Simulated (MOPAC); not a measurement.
# MNDOD run of C5H10O (tetrahydropyran)

Aim: the adiabatic ionisation energy of C5H10O (tetrahydropyran) at MNDOD, from 2 runs. 

Program for the calculation: MOPAC 23.2.5.

2 further runs of the same task are left out: 2 set aside as unsound or not needed.

## (1) The system as given

C5H10O: 16 atoms, total charge 0, spin state singlet. SMILES: `C1CCOCC1`. All atoms were displaced at random from a relaxed shape. The six-membered ring is boat-like, not the chair, which as a rule lies lower. The run starts from this shape.

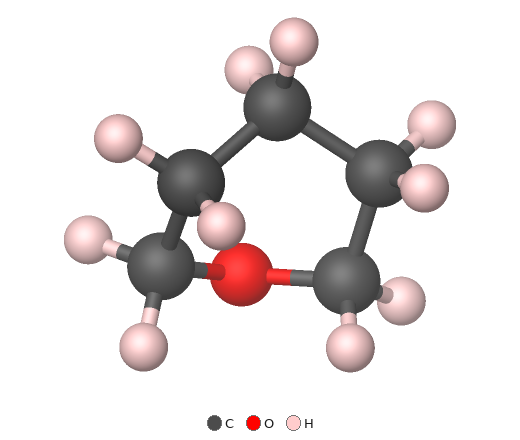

The structure, seen from a chosen angle (carbon dark grey, oxygen red, hydrogen pink).

## (2) A structure relaxation at MNDOD

Contents of job.mop:

```
mndod cycles=300 gnorm=0.05 bonds ef disp gradients threads=1 aux(precision=6)
job C5H10O

C     -0.400862 1     0.067508 1     1.188182 1
C      1.046559 1    -0.074460 1     0.763973 1
C      1.100037 1    -0.972828 1    -0.495147 1
O     -0.139708 1    -1.045085 1    -1.152909 1
C     -0.729067 1     0.232741 1    -1.278578 1
C     -1.173885 1     0.776045 1     0.075571 1
H     -0.454609 1     0.620332 1     2.143479 1
H     -0.824521 1    -0.887971 1     1.350385 1
H      1.480273 1     0.900721 1     0.526769 1
H      1.654500 1    -0.519967 1     1.551273 1
H      1.320164 1    -2.012279 1    -0.215360 1
H      1.898456 1    -0.627728 1    -1.188977 1
H     -0.023060 1     0.941715 1    -1.764033 1
H     -1.589074 1     0.099551 1    -1.943407 1
H     -2.225815 1     0.652223 1     0.266041 1
H     -0.986099 1     1.860322 1     0.141184 1
```

Command:

```bash
$ mopac job.mop
```

job.out:

```text
MOPAC v23.2.5
MNDOD CALCULATION RESULTS

 *  MNDOD      - The MNDOD Hamiltonian to be used
 *  EF         - USE EF ROUTINE FOR MINIMUM SEARCH
 *  THREADS=1  - MULTI-THREADING NOT USED
 *  CYCLES=    - DO A MAXIMUM OF 300 STEPS
 *  GNORM      - EXIT WHEN GRADIENT NORM DROPS BELOW 0.050
 *  AUX        - OUTPUT AUXILIARY INFORMATION
 *  GRADIENTS  - ALL GRADIENTS TO BE PRINTED
 *  DISP       - PRINT DISPERSION AND HYDROGEN BOND ENERGIES
 *  BONDS      - FINAL BOND-ORDER MATRIX TO BE PRINTED
mndod cycles=300 gnorm=0.05 bonds ef disp gradients threads=1 aux(precision=6)
 job C5H10O

   ATOM   CHEMICAL          X               Y               Z
  NUMBER   SYMBOL      (ANGSTROMS)     (ANGSTROMS)     (ANGSTROMS)

     1       C         -0.40086200  *   0.06750800  *   1.18818200  *
     2       C          1.04655900  *  -0.07446000  *   0.76397300  *
     3       C          1.10003700  *  -0.97282800  *  -0.49514700  *
     4       O         -0.13970800  *  -1.04508500  *  -1.15290900  *
     5       C         -0.72906700  *   0.23274100  *  -1.27857800  *
     6       C         -1.17388500  *   0.77604500  *   0.07557100  *
     7       H         -0.45460900  *   0.62033200  *   2.14347900  *
     8       H         -0.82452100  *  -0.88797100  *   1.35038500  *
     9       H          1.48027300  *   0.90072100  *   0.52676900  *
    10       H          1.65450000  *  -0.51996700  *   1.55127300  *
    11       H          1.32016400  *  -2.01227900  *  -0.21536000  *
    12       H          1.89845600  *  -0.62772800  *  -1.18897700  *
    13       H         -0.02306000  *   0.94171500  *  -1.76403300  *
    14       H         -1.58907400  *   0.09955100  *  -1.94340700  *
    15       H         -2.22581500  *   0.65222300  *   0.26604100  *
    16       H         -0.98609900  *   1.86032200  *   0.14118400  *

          CARTESIAN COORDINATES

    NO.       ATOM           X           Y           Z

     1         C         -0.4009      0.0675      1.1882
     2         C          1.0466     -0.0745      0.7640
     3         C          1.1000     -0.9728     -0.4951
     4         O         -0.1397     -1.0451     -1.1529
     5         C         -0.7291      0.2327     -1.2786
     6         C         -1.1739      0.7760      0.0756
     7         H         -0.4546      0.6203      2.1435
     8         H         -0.8245     -0.8880      1.3504
     9         H          1.4803      0.9007      0.5268
    10         H          1.6545     -0.5200      1.5513
    11         H          1.3202     -2.0123     -0.2154
    12         H          1.8985     -0.6277     -1.1890
    13         H         -0.0231      0.9417     -1.7640
    14         H         -1.5891      0.0996     -1.9434
    15         H         -2.2258      0.6522      0.2660
    16         H         -0.9861      1.8603      0.1412

           Empirical Formula: C5 H10 O  =    16 atoms

      MOLECULAR POINT GROUP   :   C1

      RHF CALCULATION, NO. OF DOUBLY OCCUPIED LEVELS = 18

          Geometry optimization using EF

          DIAGONAL MATRIX USED AS START HESSIAN

 CYCLE:     1 TIME:   0.004 TIME LEFT:  2.00D  GRAD.:   105.935 HEAT: -48.87205
 CYCLE:     2 TIME:   0.008 TIME LEFT:  2.00D  GRAD.:    79.306 HEAT: -52.44929
 CYCLE:     3 TIME:   0.004 TIME LEFT:  2.00D  GRAD.:    58.741 HEAT: -53.96161
 CYCLE:     4 TIME:   0.004 TIME LEFT:  2.00D  GRAD.:    42.097 HEAT: -54.86197
 CYCLE:     5 TIME:   0.004 TIME LEFT:  2.00D  GRAD.:    63.116 HEAT: -54.94949
 CYCLE:     6 TIME:   0.004 TIME LEFT:  2.00D  GRAD.:    54.730 HEAT: -55.50916
 CYCLE:     7 TIME:   0.008 TIME LEFT:  2.00D  GRAD.:    28.748 HEAT: -56.32502
 CYCLE:     8 TIME:   0.004 TIME LEFT:  2.00D  GRAD.:    20.211 HEAT: -56.61420
 CYCLE:     9 TIME:   0.004 TIME LEFT:  2.00D  GRAD.:    27.296 HEAT: -56.83672
 CYCLE:    10 TIME:   0.004 TIME LEFT:  2.00D  GRAD.:    19.706 HEAT: -57.36535
 CYCLE:    11 TIME:   0.004 TIME LEFT:  2.00D  GRAD.:    33.904 HEAT: -57.55990
 CYCLE:    12 TIME:   0.004 TIME LEFT:  2.00D  GRAD.:    24.838 HEAT: -57.97641
 CYCLE:    13 TIME:   0.004 TIME LEFT:  2.00D  GRAD.:    23.774 HEAT: -58.40714
 CYCLE:    14 TIME:   0.004 TIME LEFT:  2.00D  GRAD.:    28.558 HEAT: -58.79433
 CYCLE:    15 TIME:   0.004 TIME LEFT:  2.00D  GRAD.:    34.715 HEAT: -59.06303
 CYCLE:    16 TIME:   0.000 TIME LEFT:  2.00D  GRAD.:    25.902 HEAT: -59.41166
 CYCLE:    17 TIME:   0.004 TIME LEFT:  2.00D  GRAD.:    32.580 HEAT: -59.55235
 CYCLE:    18 TIME:   0.004 TIME LEFT:  2.00D  GRAD.:    16.615 HEAT: -59.83742
 CYCLE:    19 TIME:   0.004 TIME LEFT:  2.00D  GRAD.:    18.555 HEAT: -59.91618
 CYCLE:    20 TIME:   0.004 TIME LEFT:  2.00D  GRAD.:     7.979 HEAT: -60.03706
 CYCLE:    21 TIME:   0.004 TIME LEFT:  2.00D  GRAD.:     6.934 HEAT: -60.05573
 CYCLE:    22 TIME:   0.004 TIME LEFT:  2.00D  GRAD.:     3.984 HEAT: -60.08036
 CYCLE:    23 TIME:   0.004 TIME LEFT:  2.00D  GRAD.:     3.759 HEAT: -60.09974
 CYCLE:    24 TIME:   0.004 TIME LEFT:  2.00D  GRAD.:     3.409 HEAT: -60.12015
 CYCLE:    25 TIME:   0.004 TIME LEFT:  2.00D  GRAD.:     2.794 HEAT: -60.13334
 CYCLE:    26 TIME:   0.004 TIME LEFT:  2.00D  GRAD.:     2.665 HEAT: -60.14148
 CYCLE:    27 TIME:   0.000 TIME LEFT:  2.00D  GRAD.:     2.600 HEAT: -60.15342
 CYCLE:    28 TIME:   0.004 TIME LEFT:  2.00D  GRAD.:     3.450 HEAT: -60.17088
 CYCLE:    29 TIME:   0.004 TIME LEFT:  2.00D  GRAD.:     3.525 HEAT: -60.18401
 CYCLE:    30 TIME:   0.004 TIME LEFT:  2.00D  GRAD.:     3.101 HEAT: -60.19996
 CYCLE:    31 TIME:   0.000 TIME LEFT:  2.00D  GRAD.:     2.767 HEAT: -60.21602
 CYCLE:    32 TIME:   0.004 TIME LEFT:  2.00D  GRAD.:     2.874 HEAT: -60.23343
 CYCLE:    33 TIME:   0.004 TIME LEFT:  2.00D  GRAD.:     2.739 HEAT: -60.25048
 CYCLE:    34 TIME:   0.004 TIME LEFT:  2.00D  GRAD.:     2.585 HEAT: -60.26987
 CYCLE:    35 TIME:   0.004 TIME LEFT:  2.00D  GRAD.:     2.021 HEAT: -60.28058
 CYCLE:    36 TIME:   0.004 TIME LEFT:  2.00D  GRAD.:     1.639 HEAT: -60.28639
 CYCLE:    37 TIME:   0.000 TIME LEFT:  2.00D  GRAD.:     1.000 HEAT: -60.29032
 CYCLE:    38 TIME:   0.004 TIME LEFT:  2.00D  GRAD.:     0.632 HEAT: -60.29210
 CYCLE:    39 TIME:   0.004 TIME LEFT:  2.00D  GRAD.:     0.456 HEAT: -60.29270
 CYCLE:    40 TIME:   0.004 TIME LEFT:  2.00D  GRAD.:     0.302 HEAT: -60.29301
 CYCLE:    41 TIME:   0.004 TIME LEFT:  2.00D  GRAD.:     0.236 HEAT: -60.29316
 CYCLE:    42 TIME:   0.000 TIME LEFT:  2.00D  GRAD.:     0.112 HEAT: -60.29322
 CYCLE:    43 TIME:   0.004 TIME LEFT:  2.00D  GRAD.:     0.078 HEAT: -60.29324
 CYCLE:    44 TIME:   0.004 TIME LEFT:  2.00D  GRAD.:     0.086 HEAT: -60.29325
 CYCLE:    45 TIME:   0.004 TIME LEFT:  2.00D  GRAD.:     0.084 HEAT: -60.29326
 CYCLE:    46 TIME:   0.000 TIME LEFT:  2.00D  GRAD.:     0.113 HEAT: -60.29327
 CYCLE:    47 TIME:   0.004 TIME LEFT:  2.00D  GRAD.:     0.116 HEAT: -60.29328
 CYCLE:    48 TIME:   0.004 TIME LEFT:  2.00D  GRAD.:     0.166 HEAT: -60.29332
 CYCLE:    49 TIME:   0.004 TIME LEFT:  2.00D  GRAD.:     0.287 HEAT: -60.29336
 CYCLE:    50 TIME:   0.004 TIME LEFT:  2.00D  GRAD.:     0.475 HEAT: -60.29340
 CYCLE:    51 TIME:   0.004 TIME LEFT:  2.00D  GRAD.:     0.672 HEAT: -60.29354
 CYCLE:    52 TIME:   0.004 TIME LEFT:  2.00D  GRAD.:     0.513 HEAT: -60.29476
 CYCLE:    53 TIME:   0.000 TIME LEFT:  2.00D  GRAD.:     0.531 HEAT: -60.29522
 CYCLE:    54 TIME:   0.004 TIME LEFT:  2.00D  GRAD.:     0.859 HEAT: -60.29552
 CYCLE:    55 TIME:   0.004 TIME LEFT:  2.00D  GRAD.:     0.249 HEAT: -60.29601
 CYCLE:    56 TIME:   0.004 TIME LEFT:  2.00D  GRAD.:     0.166 HEAT: -60.29607
 CYCLE:    57 TIME:   0.004 TIME LEFT:  2.00D  GRAD.:     0.073 HEAT: -60.29610
 CYCLE:    58 TIME:   0.004 TIME LEFT:  2.00D  GRAD.:     0.063 HEAT: -60.29612
 CYCLE:    59 TIME:   0.000 TIME LEFT:  2.00D  GRAD.:     0.054 HEAT: -60.29612
 CYCLE:    60 TIME:   0.004 TIME LEFT:  2.00D  GRAD.:     0.040 HEAT: -60.29612

     GRADIENT =  0.04004 IS LESS THAN CUTOFF =  0.05000

 -------------------------------------------------------------------------------
 mndod cycles=300 gnorm=0.05 bonds ef disp gradients threads=1 aux(precision=6)
 job C5H10O

     GEOMETRY OPTIMISED USING EIGENVECTOR FOLLOWING (EF).
     SCF FIELD WAS ACHIEVED

                              MNDOD CALCULATION

          FINAL HEAT OF FORMATION =        -60.29612 KCAL/MOL =    -252.27897 KJ/MOL

          TOTAL ENERGY            =     -25465.71942 KCAL/MOL = ELECTRONIC ENERGY + CORE-CORE REPULSION
          ENERGY OF ATOMS         =      25405.42330 KCAL/MOL
                              SUM =        -60.29612 KCAL/MOL
          DISPERSION ENERGY       =          0.00000 KCAL/MOL
                              SUM =        -60.29612 KCAL/MOL = FINAL HEAT OF FORMATION

          TOTAL ENERGY            =      -1104.27646 EV
          ELECTRONIC ENERGY       =      -4524.23729 EV
          CORE-CORE REPULSION     =       3419.96083 EV
          COSMO AREA              =        128.60 SQUARE ANGSTROMS
          COSMO VOLUME            =        119.70 CUBIC ANGSTROMS

          GRADIENT NORM           =          0.04004          =       0.01001 PER ATOM
          IONIZATION POTENTIAL    =         10.733153 EV
          HOMO LUMO ENERGIES (EV) =        -10.733  3.064
          NO. OF FILLED LEVELS    =         18
          MOLECULAR WEIGHT        =         86.1334         POINT GROUP:  C1

          MOLECULAR DIMENSIONS (Angstroms)

            Atom       Atom       Distance
            H    14    H    10     4.83828
            H     7    H    11     4.20207
            H     8    H    12     3.01652

          SCF CALCULATIONS        =         68

          WALL-CLOCK TIME         =      0.227 SECONDS
          COMPUTATION TIME        =      0.224 SECONDS

       FINAL  POINT  AND  DERIVATIVES

   PARAMETER     ATOM    TYPE            VALUE        GRADIENT
      1          1  C    CARTESIAN X    -0.371691     -0.009576  KCAL/ANGSTROM
      2          1  C    CARTESIAN Y     0.194857     -0.000703  KCAL/ANGSTROM
      3          1  C    CARTESIAN Z     1.238910      0.002446  KCAL/ANGSTROM
      4          2  C    CARTESIAN X     1.052378     -0.005120  KCAL/ANGSTROM
      5          2  C    CARTESIAN Y    -0.220434      0.005854  KCAL/ANGSTROM
      6          2  C    CARTESIAN Z     0.839634     -0.004240  KCAL/ANGSTROM
      7          3  C    CARTESIAN X     1.149091     -0.011179  KCAL/ANGSTROM
      8          3  C    CARTESIAN Y    -0.960124     -0.000109  KCAL/ANGSTROM
      9          3  C    CARTESIAN Z    -0.520151     -0.003583  KCAL/ANGSTROM
     10          4  O    CARTESIAN X    -0.023225      0.014933  KCAL/ANGSTROM
     11          4  O    CARTESIAN Y    -0.951571      0.000120  KCAL/ANGSTROM
     12          4  O    CARTESIAN Z    -1.287729      0.000720  KCAL/ANGSTROM
     13          5  C    CARTESIAN X    -0.821784      0.000448  KCAL/ANGSTROM
     14          5  C    CARTESIAN Y     0.198139      0.002000  KCAL/ANGSTROM
     15          5  C    CARTESIAN Z    -1.322941     -0.005216  KCAL/ANGSTROM
     16          6  C    CARTESIAN X    -1.201594      0.001090  KCAL/ANGSTROM
     17          6  C    CARTESIAN Y     0.757707      0.001255  KCAL/ANGSTROM
     18          6  C    CARTESIAN Z     0.073349     -0.002109  KCAL/ANGSTROM
     19          7  H    CARTESIAN X    -0.316234      0.000552  KCAL/ANGSTROM
     20          7  H    CARTESIAN Y     0.954247      0.001017  KCAL/ANGSTROM
     21          7  H    CARTESIAN Z     2.051211     -0.004748  KCAL/ANGSTROM
     22          8  H    CARTESIAN X    -0.900699     -0.000972  KCAL/ANGSTROM
     23          8  H    CARTESIAN Y    -0.680772      0.001264  KCAL/ANGSTROM
     24          8  H    CARTESIAN Z     1.680389      0.003772  KCAL/ANGSTROM
     25          9  H    CARTESIAN X     1.705097      0.003923  KCAL/ANGSTROM
     26          9  H    CARTESIAN Y     0.681714      0.003825  KCAL/ANGSTROM
     27          9  H    CARTESIAN Z     0.808602      0.001119  KCAL/ANGSTROM
     28         10  H    CARTESIAN X     1.478437      0.007563  KCAL/ANGSTROM
     29         10  H    CARTESIAN Y    -0.873055     -0.008255  KCAL/ANGSTROM
     30         10  H    CARTESIAN Z     1.633837      0.007611  KCAL/ANGSTROM
     31         11  H    CARTESIAN X     1.400365     -0.007932  KCAL/ANGSTROM
     32         11  H    CARTESIAN Y    -2.038881      0.007411  KCAL/ANGSTROM
     33         11  H    CARTESIAN Z    -0.349758     -0.001066  KCAL/ANGSTROM
     34         12  H    CARTESIAN X     1.999084     -0.009538  KCAL/ANGSTROM
     35         12  H    CARTESIAN Y    -0.528500     -0.009895  KCAL/ANGSTROM
     36         12  H    CARTESIAN Z    -1.113994      0.004417  KCAL/ANGSTROM
     37         13  H    CARTESIAN X    -0.324422     -0.001598  KCAL/ANGSTROM
     38         13  H    CARTESIAN Y     1.005597      0.000591  KCAL/ANGSTROM
     39         13  H    CARTESIAN Z    -1.925048      0.005945  KCAL/ANGSTROM
     40         14  H    CARTESIAN X    -1.748982      0.009759  KCAL/ANGSTROM
     41         14  H    CARTESIAN Y    -0.085301      0.005763  KCAL/ANGSTROM
     42         14  H    CARTESIAN Z    -1.883574     -0.003630  KCAL/ANGSTROM
     43         15  H    CARTESIAN X    -2.278804      0.010891  KCAL/ANGSTROM
     44         15  H    CARTESIAN Y     0.556127      0.001317  KCAL/ANGSTROM
     45         15  H    CARTESIAN Z     0.267110     -0.000098  KCAL/ANGSTROM
     46         16  H    CARTESIAN X    -1.102128     -0.003243  KCAL/ANGSTROM
     47         16  H    CARTESIAN Y     1.866353     -0.011455  KCAL/ANGSTROM
     48         16  H    CARTESIAN Z     0.046559     -0.001339  KCAL/ANGSTROM

   ATOM   CHEMICAL          X               Y               Z
  NUMBER   SYMBOL      (ANGSTROMS)     (ANGSTROMS)     (ANGSTROMS)

     1       C         -0.37169056  *   0.19485681  *   1.23891039  *
     2       C          1.05237779  *  -0.22043391  *   0.83963398  *
     3       C          1.14909088  *  -0.96012409  *  -0.52015146  *
     4       O         -0.02322457  *  -0.95157063  *  -1.28772890  *
     5       C         -0.82178404  *   0.19813895  *  -1.32294145  *
     6       C         -1.20159395  *   0.75770734  *   0.07334941  *
     7       H         -0.31623368  *   0.95424747  *   2.05121098  *
     8       H         -0.90069889  *  -0.68077174  *   1.68038860  *
     9       H          1.70509694  *   0.68171450  *   0.80860176  *
    10       H          1.47843651  *  -0.87305536  *   1.63383686  *
    11       H          1.40036453  *  -2.03888149  *  -0.34975848  *
    12       H          1.99908355  *  -0.52849986  *  -1.11399424  *
    13       H         -0.32442154  *   1.00559705  *  -1.92504848  *
    14       H         -1.74898247  *  -0.08530092  *  -1.88357390  *
    15       H         -2.27880396  *   0.55612734  *   0.26710983  *
    16       H         -1.10212829  *   1.86635291  *   0.04655942  *

                             CARTESIAN COORDINATES

   1    C       -0.371690564     0.194856814     1.238910394
   2    C        1.052377795    -0.220433909     0.839633983
   3    C        1.149090885    -0.960124093    -0.520151462
   4    O       -0.023224565    -0.951570634    -1.287728900
   5    C       -0.821784039     0.198138953    -1.322941451
   6    C       -1.201593948     0.757707342     0.073349412
   7    H       -0.316233681     0.954247466     2.051210978
   8    H       -0.900698887    -0.680771742     1.680388600
   9    H        1.705096941     0.681714498     0.808601765
  10    H        1.478436507    -0.873055365     1.633836857
  11    H        1.400364530    -2.038881492    -0.349758480
  12    H        1.999083552    -0.528499865    -1.113994241
  13    H       -0.324421544     1.005597045    -1.925048478
  14    H       -1.748982474    -0.085300920    -1.883573902
  15    H       -2.278803956     0.556127342     0.267109835
  16    H       -1.102128288     1.866352905     0.046559418

           Empirical Formula: C5 H10 O  =    16 atoms

      MOLECULAR POINT GROUP   :   C1

                  EIGENVALUES
 -44.08814 -36.81434 -33.59812 -26.51858 -25.43104 -20.18333 -17.27480 -16.94359
 -16.70335 -14.94542 -14.80879 -13.81392 -13.53962 -13.15687 -12.68242 -12.40406
 -11.64933 -10.73315   3.06388   3.29571   3.47716   3.62482   3.71306   3.77456
   3.94139   4.21741   4.60205   4.62019   4.87580   4.90918   5.25443   5.39892
   5.48967   6.84399

              NET ATOMIC CHARGES AND DIPOLE CONTRIBUTIONS

  ATOM NO.   TYPE          CHARGE      No. of ELECS.   s-Pop       p-Pop
    1          C          -0.004607        4.0046     1.21715     2.78745
    2          C          -0.049366        4.0494     1.22582     2.82355
    3          C           0.170893        3.8291     1.22248     2.60663
    4          O          -0.334901        6.3349     1.82316     4.51174
    5          C           0.171106        3.8289     1.22225     2.60664
    6          C          -0.048264        4.0483     1.22618     2.82208
    7          H           0.008673        0.9913     0.99133
    8          H           0.012616        0.9874     0.98738
    9          H           0.010202        0.9898     0.98980
   10          H           0.015811        0.9842     0.98419
   11          H           0.020434        0.9796     0.97957
   12          H          -0.009992        1.0100     1.00999
   13          H          -0.012480        1.0125     1.01248
   14          H           0.024148        0.9759     0.97585
   15          H           0.015245        0.9848     0.98475
   16          H           0.010482        0.9895     0.98952
 DIPOLE           X         Y         Z       TOTAL
 POINT-CHG.     0.106     0.633     0.603     0.880
 HYBRID         0.130     0.442     0.319     0.561
 SUM            0.237     1.075     0.922     1.436

          ATOMIC ORBITAL ELECTRON POPULATIONS

     Atom    s        px        py        pz
    1  C   1.21715   0.92274   0.93528   0.92943
    2  C   1.22582   0.94070   0.93898   0.94387
    3  C   1.22248   0.81274   0.93124   0.86265
    4  O   1.82316   1.36142   1.43673   1.71359
    5  C   1.22225   0.88035   0.81322   0.91307
    6  C   1.22618   0.94443   0.93824   0.93942
    7  H   0.99133
    8  H   0.98738
    9  H   0.98980
   10  H   0.98419
   11  H   0.97957
   12  H   1.00999
   13  H   1.01248
   14  H   0.97585
   15  H   0.98475
   16  H   0.98952

          BONDING CONTRIBUTION OF EACH M.O.

  1.1943  1.4442  1.6711  1.5810  1.8225  1.7501  2.0396  1.8349  1.6965  1.8762
  1.9999  1.6820  2.1035  2.0857  1.8853  2.0845  1.7913  1.0598 -1.9163 -1.9147
 -1.8898 -1.9136 -1.9291 -1.8941 -1.9354 -1.9172 -1.9475 -2.0227 -2.0258 -2.0518
 -2.1427 -2.0950 -2.1074 -1.8993

            (VALENCIES)   BOND ORDERS

     1  C     (3.937)     2  C 0.978     6  C 0.977     8  H 0.972     7  H 0.972

     2  C     (3.939)     1  C 0.978    10  H 0.973     9  H 0.973     3  C 0.954     4  O 0.019    12  H 0.011

     3  C     (3.873)     4  O 0.967    11  H 0.958     2  C 0.954    12  H 0.949    14  H 0.012     5  C 0.010

     4  O     (2.044)     5  C 0.968     3  C 0.967    13  H 0.023    12  H 0.023     6  C 0.021     2  C 0.019

     5  C     (3.873)     4  O 0.968    14  H 0.959     6  C 0.952    13  H 0.949    11  H 0.011     3  C 0.010

     6  C     (3.938)     1  C 0.977    15  H 0.973    16  H 0.973     5  C 0.952     4  O 0.021    13  H 0.011

     7  H     (1.000)     1  C 0.972

     8  H     (1.000)     1  C 0.972

     9  H     (1.000)     2  C 0.973

    10  H     (1.000)     2  C 0.973

    11  H     (1.000)     3  C 0.958     5  C 0.011    12  H 0.010

    12  H     (1.000)     3  C 0.949     4  O 0.023     2  C 0.011    11  H 0.010

    13  H     (1.000)     5  C 0.949     4  O 0.023     6  C 0.011

    14  H     (0.999)     5  C 0.959     3  C 0.012

    15  H     (1.000)     6  C 0.973

    16  H     (1.000)     6  C 0.973

 *                    *
 * JOB ENDED NORMALLY *
 *                    *

 TOTAL JOB TIME:             0.23 SECONDS

 == MOPAC DONE ==
```

Run time: 0.24 s. Hardware: 1 thread of Arm Neoverse N1, shared host.

Step by step:

```csv
step,energy from the first frame kept (eV),largest force (eV/Å)
0,0.0000,2.4404
3,-0.2597,0.8279
6,-0.3232,0.6309
9,-0.3683,0.3467
12,-0.4135,0.4853
15,-0.4570,0.5007
18,-0.4789,0.3236
21,-0.4860,0.0712
24,-0.4883,0.0456
27,-0.4900,0.0527
30,-0.4919,0.0618
33,-0.4943,0.0539
36,-0.4951,0.0201
39,-0.4953,0.0050
42,-0.4953,0.0017
45,-0.4953,0.0024
48,-0.4953,0.0051
51,-0.4953,0.0083
54,-0.4954,0.0043
57,-0.4954,0.0010
59,-0.4954,0.0006
```

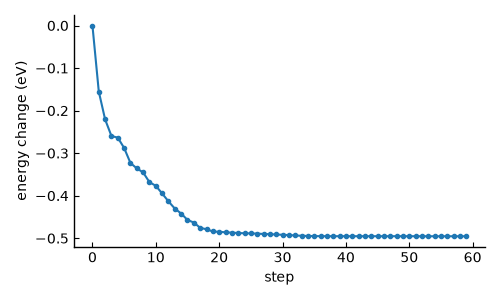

Energy along the run.

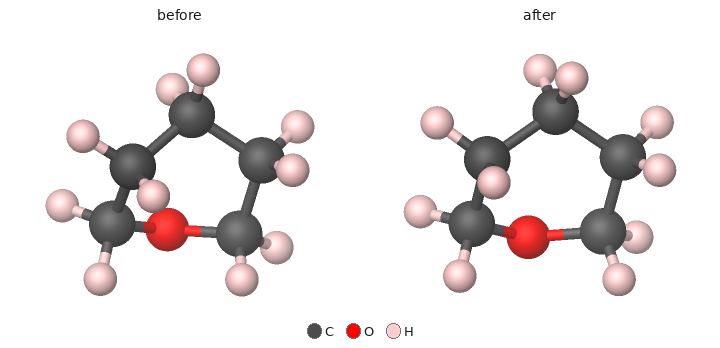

Before and after, at one scale.

After the run. Bond lengths: C1–C2 1.536 Å, C2–C3 1.551 Å, C3–O4 1.401 Å, O4–C5 1.400 Å, C1–C6 1.538 Å, C5–C6 1.551 Å, C1–H7 1.113 Å, C1–H8 1.114 Å, C2–H9 1.114 Å, C2–H10 1.113 Å, C3–H11 1.121 Å, C3–H12 1.123 Å, C5–H13 1.123 Å, C5–H14 1.120 Å, C6–H15 1.113 Å, C6–H16 1.113 Å. Some angles: C1–C2–C3 114.5°, C2–C1–C6 113.7°, C2–C3–O4 115.2°, C3–O4–C5 119.7°, O4–C5–C6 114.4°, C1–C6–C5 114.7°, C1–C2–H9 109.4°, C1–C2–H10 109.1°, C3–C2–H9 109.0°, C3–C2–H10 108.8°.

(Part 1 of 2 ends here.)
